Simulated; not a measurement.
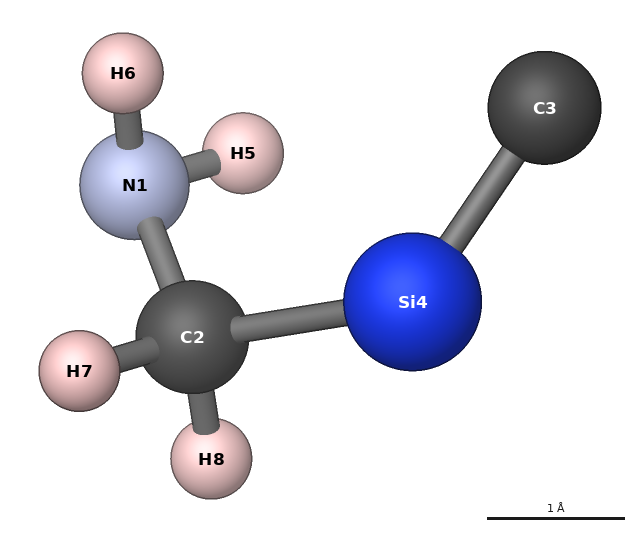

The species has charge −1 and is a spin singlet. The computed structure is the end point of a PBE0-D4/def2-TZVPD optimisation. No frequency run is at hand to confirm it as a minimum.

Give the bond lengths.

| bond | length (Å) |
| --- | --- |
| N1–C2 | 1.472 |
| N1–H5 | 1.015 |
| N1–H6 | 1.015 |
| C2–Si4 | 1.952 |
| C2–H7 | 1.096 |
| C2–H8 | 1.096 |
| C3–Si4 | 1.718 |

The PBE0-D4/def2-TZVPD run behind this (8 atoms in its input) took 34 s on 2 threads of AMD EPYC 7B13. The host was shared with other jobs. The program was a development build.
